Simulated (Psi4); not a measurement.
# C6H5N3 (SMILES c1ccc2[nH]nnc2c1) at B3LYP/6-31G(d) (spherical functions)

What is the vertical ionisation energy of C6H5N3 at B3LYP/6-31G* (spherical functions)? 

The calculation is run with Psi4 1.11.

1 further run of the same task is left out (it didn't finish). Runs told in other sessions of the task aren't counted.

## Step 1: Starting point

C6H5N3: 14 atoms, total charge 0, spin state singlet. As SMILES, `c1ccc2[nH]nnc2c1`. The shape is that of a PBE0-D4/def2-TZVP optimisation.

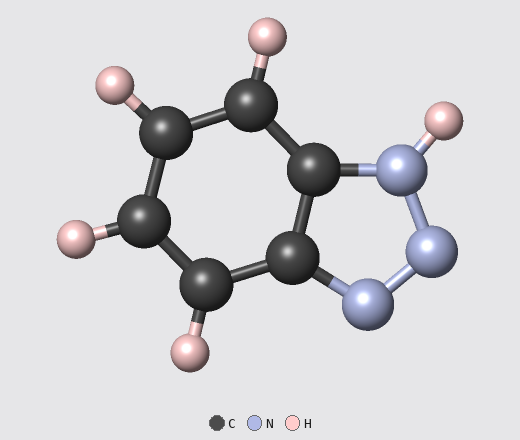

Viewed from a chosen angle; carbon dark grey, nitrogen light blue, hydrogen pink.

## Step 2: Energy and forces at B3LYP/6-31G(d) (spherical functions)

Contents of calc.dat:

```
memory 2200 MB

molecule molecule1 {
  0 1
  C     -0.379890    -1.702040    -0.661110
  C      0.924140    -1.497560    -0.172080
  C      1.330740    -0.286120     0.342800
  C      0.375500     0.728760     0.352340
  N      0.361870     2.022000     0.756260
  N     -0.840950     2.580800     0.541220
  N     -1.617780     1.713310     0.014440
  C     -0.924550     0.538340    -0.130950
  C     -1.318490    -0.695620    -0.648810
  H     -0.643040    -2.676600    -1.054510
  H      1.628790    -2.320500    -0.202590
  H      2.336470    -0.138800     0.716680
  H      1.091280     2.576540     1.168810
  H     -2.324120    -0.842490    -1.022510
  units angstrom
  symmetry c1
  no_reorient
  no_com
}

set {
  basis                6-31G*
  puream               true
  e_convergence        1e-09
  d_convergence        1e-08
  scf_type             pk
  dft_radial_points    99
  dft_spherical_points 590
}

energy_value, wavefunction = gradient('b3lyp', return_wfn=True)
oeprop(wavefunction, 'QUADRUPOLE', 'MULLIKEN_CHARGES', 'DIPOLE', title='B3LYP')
print_variables()
```

Command:

```bash
$ psi4 -n 1 calc.dat calc.out
```

calc.out (excerpt; [...] marks lines left out):

```text
[...]
  Running in c1 symmetry.
[...]
  Nuclear repulsion =  409.046974599031330
[...]
  Multiplicity = 1
[...]
  Nalpha       = 31
  Nbeta        = 31
[...]
    Number of basis functions: 136
[...]
   @RKS iter   1:  -395.51638827853839    2.77064e-01   5.66669e-03 ADIIS/DIIS
[...]
   @RKS iter  13:  -395.85688009096282   -8.64020e-12   9.43455e-09 DIIS
[...]
  @RKS Final Energy:  -395.85688009096282
   => Energetics <=
    Nuclear Repulsion Energy =            409.0469745990313299
    One-Electron Energy =               -1345.2075669802277389
    Two-Electron Energy =                 585.0002475718828236
    DFT Exchange-Correlation Energy =     -44.6965352816491119
    Empirical Dispersion Energy =           0.0000000000000000
    VV10 Nonlocal Energy =                  0.0000000000000000
    Total Energy =                       -395.8568800909627612
[...]
  -Total Gradient:
     Atom            X                  Y                   Z
    ------   -----------------  -----------------  -----------------
       1        0.000919231756     0.007302733363     0.002604066250
       2       -0.004021955454     0.006483208110     0.000739816386
       3       -0.006541970055    -0.001644880849    -0.002648962359
       4       -0.004956243966     0.003877088355    -0.000387420428
       5       -0.010679081980    -0.001244274622    -0.003870358347
       6        0.004742823480    -0.020444678358    -0.004911260378
       7        0.015024088082     0.003502084604     0.005996400390
       8        0.002713206696     0.001032695150     0.001206449673
       9        0.006726188583     0.000784492538     0.002439000497
      10        0.000486737012     0.001851981553     0.000742779684
      11       -0.001321361408     0.001527658067     0.000051812577
      12       -0.001826030999    -0.000425964243    -0.000728857064
[...]
 Multipole Moments:
 ------------------------------------------------------------------------------------
     Multipole            Electronic (a.u.)      Nuclear  (a.u.)        Total (a.u.)
 ------------------------------------------------------------------------------------
 L = 1.  Multiply by 2.5417464519 to convert [e a0] to [Debye]
 Dipole X            :         25.0978227          -23.7046111            1.3932115
 Dipole Y            :        -44.7583376           44.0787689           -0.6795687
 Dipole Z            :         -5.9640516            6.2029504            0.2388988
 Magnitude           :                                                    1.5684147
 L = 2.  Multiply by 1.3450342976 to convert [e a0^2] to [Debye ang]
 Quadrupole XX       :       -295.3860813          258.2810536          -37.1050277
 Quadrupole XY       :        112.6450641         -105.8313012            6.8137629
[...]
  Mulliken Charges: (a.u.)
   Center  Symbol    Alpha    Beta     Spin     Total
       1     C     3.07166  3.07166  0.00000 -0.14332
       2     C     3.07109  3.07109  0.00000 -0.14218
       3     C     3.07843  3.07843  0.00000 -0.15686
       4     C     2.82762  2.82762  0.00000  0.34477
       5     N     3.75976  3.75976  0.00000 -0.51952
       6     N     3.51219  3.51219  0.00000 -0.02438
       7     N     3.65294  3.65294  0.00000 -0.30589
       8     C     2.90447  2.90447  0.00000  0.19107
       9     C     3.07367  3.07367  0.00000 -0.14733
      10     H     0.43304  0.43304  0.00000  0.13391
      11     H     0.43242  0.43242  0.00000  0.13516
[...]
```

Wall time 54 s (1 thread of Intel Xeon 6975P-C (Granite Rapids), shared host); peak memory 1.1 GiB.

## Step 3: The doublet cation: the energy at UB3LYP/6-31G(d) (spherical functions)

Contents of job.json:

```json
{
 "schema_name": "qcschema_input",
 "schema_version": 1,
 "molecule": {
  "schema_name": "qcschema_molecule",
  "schema_version": 2,
  "symbols": ["C", "C", "C", "C", "N", "N", "N", "C", "C", "H", "H", "H", "H", "H"],
  "geometry": [-0.71788806, -3.21638945, -1.24931684, 1.7463715, -2.82997826, -0.32518407, 2.51473414, -0.54068844, 0.64779812, 0.70959216, 1.37715681, 0.6658261, 0.68383519, 3.82102622, 1.42912428, -1.58916518, 4.87700518, 1.02275757, -3.05716113, 3.23768667, 0.02728765, -1.74714629, 1.01731516, -0.24745964, -2.491585, -1.31453129, -1.22607321, -1.21516949, -5.05804095, -1.9927351, 3.07796701, -4.38510947, -0.38283962, 4.4152884, -0.26229399, 1.35432892, 2.06222033, 4.86895495, 2.20873079, -4.39195028, -1.59207536, -1.93226386],
  "molecular_charge": 1,
  "molecular_multiplicity": 2,
  "fix_symmetry": "c1"
 },
 "driver": "energy",
 "model": {
  "method": "b3lyp",
  "basis": "6-31G*"
 },
 "keywords": {
  "reference": "uks",
  "puream": true,
  "e_convergence": 1e-09,
  "d_convergence": 1e-08,
  "scf_type": "pk",
  "dft_radial_points": 99,
  "dft_spherical_points": 590,
  "maxiter": 100
 }
}
```

Command:

```bash
$ psi4 --qcschema job.json -n 1 --memory 2200MB
```

stdout (excerpt; [...] marks lines left out):

```text
[...]
  Running in c1 symmetry.
[...]
  Nuclear repulsion =  409.046974828951193
[...]
  Multiplicity = 2
[...]
  Nalpha       = 31
  Nbeta        = 30
[...]
    Number of basis functions: 136
[...]
   @UKS iter   1:  -395.31899893652155    4.74453e-01   4.52768e-03 DIIS/ADIIS
[...]
   @UKS iter  22:  -395.53707557463059   -1.98952e-12   6.31009e-09 DIIS
[...]
   @S^2 Observed:                7.673383007E-01
[...]
    Orbital Energies [Eh]
    ---------------------
    Alpha Occupied:
       1A    -14.643646     2A    -14.600116     3A    -14.571051
       4A    -10.449938     5A    -10.442880     6A    -10.435810
       7A    -10.421941     8A    -10.419652     9A    -10.408441
      10A     -1.322315    11A     -1.131405    12A     -1.097958
      13A     -0.997146    14A     -0.991346    15A     -0.870541
      16A     -0.860785    17A     -0.841707    18A     -0.774959
      19A     -0.741775    20A     -0.691631    21A     -0.691046
      22A     -0.672362    23A     -0.665233    24A     -0.594457
      25A     -0.587642    26A     -0.583467    27A     -0.548838
      28A     -0.535253    29A     -0.478018    30A     -0.466741
      31A     -0.463449
[...]
  @UKS Final Energy:  -395.53707557463059
   => Energetics <=
    Nuclear Repulsion Energy =            409.0469748289511926
    One-Electron Energy =               -1331.8687952185173344
    Two-Electron Energy =                 571.7057821028806757
    DFT Exchange-Correlation Energy =     -44.4210372879450546
    Empirical Dispersion Energy =           0.0000000000000000
    VV10 Nonlocal Energy =                  0.0000000000000000
    Total Energy =                       -395.5370755746305349
  UHF NO Occupations:
  HONO-2 :   29  A 1.9981302
  HONO-1 :   30  A 1.9957425
[...]
 Multipole Moments:
 ------------------------------------------------------------------------------------
     Multipole            Electronic (a.u.)      Nuclear  (a.u.)        Total (a.u.)
 ------------------------------------------------------------------------------------
 L = 1.  Multiply by 2.5417464519 to convert [e a0] to [Debye]
 Dipole X            :         -1.4268487            3.0325052            1.6056565
 Dipole Y            :          3.7968326           -5.1742823           -1.3774497
 Dipole Z            :          0.7344931           -0.6468155            0.0876776
 Magnitude           :                                                    2.1173540
[...]
```

The result, in JSON:

```text
{
 "driver": "energy",
 "model": {
  "method": "b3lyp",
  "basis": "6-31G*"
 },
 "success": true,
 "return_result": -395.5370755746306,
 "properties": {
  "calcinfo_nbasis": 136,
  "calcinfo_nmo": 136,
  "calcinfo_nalpha": 31,
  "calcinfo_nbeta": 30,
  "calcinfo_natom": 14,
  "nuclear_repulsion_energy": 409.0469748289512,
  "return_energy": -395.5370755746306,
  "scf_one_electron_energy": -1331.8687952185173,
  "scf_two_electron_energy": 571.7057821028807,
  "scf_xc_energy": -44.421037287945055,
  "scf_dipole_moment": [1.6056564665443318, -1.3774497102817942, 0.08767761257540574],
  "scf_total_energy": -395.5370755746306,
  "scf_iterations": 22
 }
}
```

It took 89 s on 1 thread of Intel Xeon 6975P-C (Granite Rapids), shared host; peak memory 1.1 GiB.

## Step 4: Summary of results

At B3LYP/6-31G* (spherical functions):

| quantity | value |
| --- | --- |
| singlet C6H5N3: total energy | -395.85688 Eh |
| singlet C6H5N3: dipole moment | 3.99 D |
| singlet C6H5N3: HOMO energy | -6.60 eV |
| singlet C6H5N3: LUMO energy | -1.09 eV |
| singlet C6H5N3: HOMO–LUMO gap | 5.51 eV |
| singlet C6H5N3: largest force on an atom | 1.108 eV/Å |
| doublet cation: total energy | -395.53708 Eh |
| doublet cation: HOMO energy (highest over α and β) | -12.61 eV |
| doublet cation: LUMO energy (lowest over α and β) | -10.81 eV |
| doublet cation: ⟨S²⟩ | 0.767 |
| vertical ionisation energy (to the doublet cation) | 8.702 eV |

Removing an electron at fixed nuclei costs 8.70 eV (201 kcal/mol). The largest force (singlet C6H5N3) is 1.11 eV/Å: the shape isn't a stationary point for this species at this level. The negative HOMO energy of the first species, 6.60 eV, lies 2.11 eV below that difference.
